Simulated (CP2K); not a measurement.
# C3H8BN (SMILES NC1BCC1) at PM6

What is the vertical singlet–triplet gap of C3H8BN at PM6? 

Program for the calculation: CP2K 2026.2.

## 1. The molecule

C3H8BN: 13 atoms, total charge 0, spin state singlet. As SMILES, `NC1BCC1`. The shape comes from a force field and isn't a relaxed structure. This is one conformer, not always the lowest.

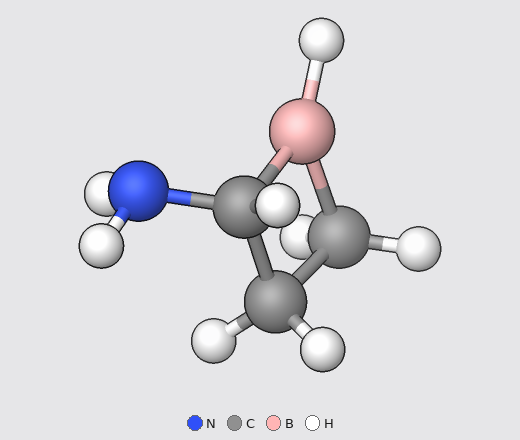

The structure, seen from a chosen angle (nitrogen blue, carbon grey, boron pink, hydrogen white).

## 2. Energy and gradient at PM6

Input file molecule.pdb:

```
HETATM    1 N    MOL A   1      -1.802  -0.224  -0.001  1.00  0.00           N
HETATM    2 C    MOL A   1      -0.505  -0.460   0.483  1.00  0.00           C
HETATM    3 B    MOL A   1       0.176   0.867   1.056  1.00  0.00           B
HETATM    4 C    MOL A   1       1.323   0.626  -0.138  1.00  0.00           C
HETATM    5 C    MOL A   1       0.525  -0.620  -0.634  1.00  0.00           C
HETATM    6 H    MOL A   1      -1.823   0.596  -0.736  1.00  0.00           H
HETATM    7 H    MOL A   1      -2.175  -1.040  -0.483  1.00  0.00           H
HETATM    8 H    MOL A   1      -0.455  -1.279   1.207  1.00  0.00           H
HETATM    9 H    MOL A   1       0.050   1.655   1.990  1.00  0.00           H
HETATM   10 H    MOL A   1       2.273   0.392   0.264  1.00  0.00           H
HETATM   11 H    MOL A   1       1.218   1.443  -0.855  1.00  0.00           H
HETATM   12 H    MOL A   1       0.132  -0.481  -1.626  1.00  0.00           H
HETATM   13 H    MOL A   1       1.083  -1.510  -0.512  1.00  0.00           H
END
```

Input file mol.inp:

```
&GLOBAL
  PROJECT mol
  RUN_TYPE ENERGY_FORCE
  PRINT_LEVEL MEDIUM
&END GLOBAL
&FORCE_EVAL
  METHOD QUICKSTEP
  &DFT
    CHARGE 0
    MULTIPLICITY 1
    ! Quickstep
    &QS
      METHOD PM6
      EPS_DEFAULT 1.0E-10
      &SE
        &COULOMB
          CUTOFF [angstrom] 50
          RC_RANGE [angstrom] 0
        &END COULOMB
        &EXCHANGE
          CUTOFF [angstrom] 50
          RC_RANGE [angstrom] 0
        &END EXCHANGE
      &END SE
    &END QS
    &POISSON
      PERIODIC NONE
      POISSON_SOLVER ANALYTIC
    &END POISSON
    ! self-consistent field
    &SCF
      SCF_GUESS ATOMIC
      EPS_SCF 1.0E-07
      MAX_SCF 150
      ADDED_MOS 4
      &DIAGONALIZATION
        ALGORITHM STANDARD
      &END DIAGONALIZATION
      &MIXING
        METHOD DIRECT_P_MIXING
        ALPHA 0.4
      &END MIXING
    &END SCF
    ! extra output
    &PRINT
      &MOMENTS
        PERIODIC F
        REFERENCE COM
        MAX_MOMENT 1
      &END MOMENTS
      &MO ON
        ENERGIES T
        OCCUPATION_NUMBERS T
        NDIGITS 6
        &EACH
          QS_SCF 0
        &END EACH
        ADD_LAST NUMERIC
      &END MO
      &HIRSHFELD OFF
      &END HIRSHFELD
    &END PRINT
  &END DFT
  ! atoms, cell and kinds
  &SUBSYS
    ! vacuum box
    &CELL
      ABC [angstrom] 12.4 11.2 11.6
      PERIODIC NONE
    &END CELL
    &TOPOLOGY
      COORD_FILE_NAME molecule.pdb
      COORD_FILE_FORMAT PDB
      CONN_FILE_FORMAT OFF
      &CENTER_COORDINATES
      &END CENTER_COORDINATES
    &END TOPOLOGY
  &END SUBSYS
  ! extra output
  &PRINT
    &FORCES ON
    &END FORCES
  &END PRINT
&END FORCE_EVAL
```

On the command line:

```console
OMP_NUM_THREADS=1 cp2k.psmp -i mol.inp > mol.out 2>&1
```

Output:

```text
CP2K| version string:                                       CP2K version 2026.2
[...]
 GLOBAL| Method name                                                        CP2K
[...]
 GLOBAL| Run type                                                   ENERGY_FORCE
[...]
                             - Atoms:                                         13
[...]
                             - Spherical basis functions:                     28
[...]
 Number of electrons:                                                         28
[...]
     1 P_Mix/Diag. 0.40E+00    0.0     0.74376393       -17.8090591689 -1.78E+01
[...]
    20 DIIS/Diag.  0.48E-07    0.0     0.00000008       -26.0869440633 -1.99E-13
  *** SCF run converged in    20 steps ***
  Core-core repulsion energy [eV]:                           2129.75690913065137
  Core Hamiltonian energy [eV]:                             -1122.40152628726514
  Two-electron integral energy [eV]:                        -3434.43446278934016
  Electronic energy [eV]:                                   -2839.61875768193522
  Total energy [eV]:                                         -709.86184855128408
  Atomic reference energy [eV]:                               711.15950896946572
  Heat of formation [kcal/mol]:                                29.92476251397230
[...]
 SE_DIPOLE| Moment [Debye]         -0.72518433       0.01063573       0.99413922
 SE_DIPOLE| Derivative [a.u.]       0.00000000       0.00000000       0.00000000
 ENERGY| Total FORCE_EVAL ( QS ) energy [hartree]            -26.086944063311542
 FORCES| Atomic forces [hartree/bohr]
 FORCES|   Atom     x               y               z               |f|
 FORCES|      1 -6.56728449E-02  3.30486413E-02 -3.59450093E-02   8.18362936E-02
 FORCES|      2  1.39391970E-02 -4.06051478E-03  1.98316288E-02   2.45780897E-02
 FORCES|      3  3.44824652E-02  3.26711759E-03 -7.78239893E-03   3.55004253E-02
 FORCES|      4 -3.91683148E-02  1.03995754E-02  1.48367599E-02   4.31559671E-02
 FORCES|      5  2.09757205E-02  3.03492914E-02  1.91574766E-02   4.15700523E-02
 FORCES|      6  7.25623997E-04 -2.94173220E-02  2.50803005E-02   3.86642837E-02
 FORCES|      7 -3.37108765E-03  9.53342426E-04 -8.74288737E-04   3.61074431E-03
 FORCES|      8 -2.09100233E-03 -7.46490589E-03  8.22760034E-03   1.13044468E-02
 FORCES|      9  1.02204755E-03 -1.86137887E-02 -2.40249497E-02   3.04091420E-02
 FORCES|     10  1.51069989E-02  4.36995790E-03 -1.44260998E-03   1.57923738E-02
 FORCES|     11  1.28400065E-02  1.11783678E-03  1.49324725E-03   1.29747876E-02
 FORCES|     12  1.76968590E-05 -4.59820797E-03 -1.09577619E-02   1.18834496E-02
 FORCES|     13  1.11934932E-02 -1.93510235E-02 -7.59999481E-03   2.36117835E-02
[...]
```

Run time: 0.44 s. Hardware: 1 thread of Arm Neoverse N1, shared host; peak memory 0.14 GiB.

## 3. The triplet at the same level

molecule.pdb is that of step 2.

Input file calc.inp:

```
&GLOBAL
   PROJECT calc
   RUN_TYPE ENERGY_FORCE
   PRINT_LEVEL MEDIUM
&END GLOBAL

&FORCE_EVAL
   METHOD Quickstep
   &DFT
      MULTIPLICITY 3
      UNRESTRICTED_KOHN_SHAM T
      &QS
         METHOD PM6
         EPS_DEFAULT 1.0E-10
         &SE
            &COULOMB
               CUTOFF [angstrom] 50
               RC_RANGE [angstrom] 0
            &END COULOMB
            &EXCHANGE
               CUTOFF [angstrom] 50
               RC_RANGE [angstrom] 0
            &END EXCHANGE
         &END SE
      &END QS
      # cluster boundary conditions
      &POISSON
         PERIODIC NONE
         POISSON_SOLVER ANALYTIC
      &END POISSON
      # self-consistent field
      &SCF
         SCF_GUESS ATOMIC
         EPS_SCF 1.0E-07
         MAX_SCF 100
         ADDED_MOS 4
         &DIAGONALIZATION
            ALGORITHM STANDARD
         &END DIAGONALIZATION
         &MIXING
            METHOD DIRECT_P_MIXING
            ALPHA 0.4
         &END MIXING
      &END SCF
      # extra output
      &PRINT
         &MOMENTS
            PERIODIC F
            REFERENCE COM
            MAX_MOMENT 1
         &END MOMENTS
         &MO ON
            ENERGIES T
            OCCUPATION_NUMBERS T
            NDIGITS 6
            &EACH
               QS_SCF 0
            &END EACH
            ADD_LAST NUMERIC
         &END MO
         &HIRSHFELD OFF
         &END HIRSHFELD
      &END PRINT
   &END DFT
   # atoms, cell and kinds
   &SUBSYS
      &CELL
         ABC 12.4 11.2 11.6
         PERIODIC NONE
      &END CELL
      &TOPOLOGY
         COORD_FILE_NAME molecule.pdb
         COORD_FILE_FORMAT PDB
         CONN_FILE_FORMAT OFF
         &CENTER_COORDINATES
         &END CENTER_COORDINATES
      &END TOPOLOGY
   &END SUBSYS
   # extra output
   &PRINT
      &FORCES ON
      &END FORCES
   &END PRINT
&END FORCE_EVAL
```

On the command line:

```console
OMP_NUM_THREADS=1 cp2k.psmp -i calc.inp > calc.out 2>&1
```

Output:

```text
CP2K| version string:                                       CP2K version 2026.2
[...]
 GLOBAL| Method name                                                        CP2K
[...]
 GLOBAL| Run type                                                   ENERGY_FORCE
[...]
                             - Atoms:                                         13
[...]
                             - Spherical basis functions:                     28
[...]
 Number of electrons:                                                         15
[...]
     1 P_Mix/Diag. 0.40E+00    0.0     0.58997639       -17.8090591689 -1.78E+01
[...]
    90 DIIS/Diag.  0.39E-07    0.0     0.00000009       -25.9308547587 -2.20E-13
  *** SCF run converged in    90 steps ***
  Core-core repulsion energy [eV]:                           2129.75690913065137
  Core Hamiltonian energy [eV]:                             -1115.60770326259581
  Two-electron integral energy [eV]:                        -3439.52729686924613
  Electronic energy [eV]:                                   -2835.37135169721887
  Total energy [eV]:                                         -705.61444256656750
  Atomic reference energy [eV]:                               711.15950896946572
  Heat of formation [kcal/mol]:                               127.87227914638670
[...]
 SE_DIPOLE| Moment [Debye]         -0.89259506       0.55496648       1.99011487
 SE_DIPOLE| Derivative [a.u.]       0.00000000       0.00000000       0.00000000
 ENERGY| Total FORCE_EVAL ( QS ) energy [hartree]            -25.930854758662207
 FORCES| Atomic forces [hartree/bohr]
 FORCES|   Atom     x               y               z               |f|
 FORCES|      1 -6.22387561E-02  3.67866614E-02 -3.59450586E-02   8.07401291E-02
 FORCES|      2  2.32387938E-02  2.34137045E-03  1.24662628E-02   2.64751065E-02
 FORCES|      3 -2.90407197E-02  2.28405618E-02  7.69863728E-02   8.53929520E-02
 FORCES|      4  2.91791022E-02 -4.70067313E-02 -1.02519568E-01   1.16495985E-01
 FORCES|      5  3.14956105E-02  3.72864391E-02  1.85693653E-02   5.22213879E-02
 FORCES|      6 -2.91308464E-04 -2.88652306E-02  2.54964834E-02   3.85143748E-02
 FORCES|      7 -2.25548184E-03  8.83652387E-05 -2.14988553E-03   3.11721263E-03
 FORCES|      8  1.30613575E-03 -3.68402766E-03  1.00056434E-02   1.07420179E-02
 FORCES|      9 -3.79753422E-03 -1.28041480E-02 -2.00988128E-02   2.41315095E-02
 FORCES|     10  4.92982580E-03  6.83039212E-03  1.85035419E-02   2.03307280E-02
 FORCES|     11 -2.66871591E-03  9.20523086E-03  1.55733634E-02   1.82862781E-02
 FORCES|     12 -9.22735812E-04 -3.82568189E-03 -1.03545466E-02   1.10771800E-02
 FORCES|     13  1.10657840E-02 -1.91932015E-02 -6.53316185E-03   2.30978952E-02
[...]
```

It took 0.72 s on 1 thread of Arm Neoverse N1, shared host; peak memory 0.14 GiB.

## 4. Results

At PM6:

```
                                          quantity           value
                             singlet: total energy    -26.08694 Eh
                            singlet: dipole moment          1.23 D
                              singlet: HOMO energy        -9.07 eV
                              singlet: LUMO energy         0.03 eV
                            singlet: HOMO–LUMO gap         9.10 eV
singlet: heat of formation at this unrelaxed shape   29.9 kcal/mol
                 singlet: largest force on an atom      4.208 eV/Å
                             triplet: total energy    -25.93085 Eh
                            triplet: dipole moment          2.25 D
       triplet: HOMO energy (highest over α and β)        -5.65 eV
        triplet: LUMO energy (lowest over α and β)        -1.88 eV
triplet: heat of formation at this unrelaxed shape  127.9 kcal/mol
                 triplet: largest force on an atom      5.990 eV/Å
  vertical energy of the triplet above the singlet        4.247 eV
```

At this shape the triplet lies 4.25 eV (98 kcal/mol) above the singlet. The largest force (singlet) is 4.21 eV/Å: the shape isn't a stationary point for this species at this level.
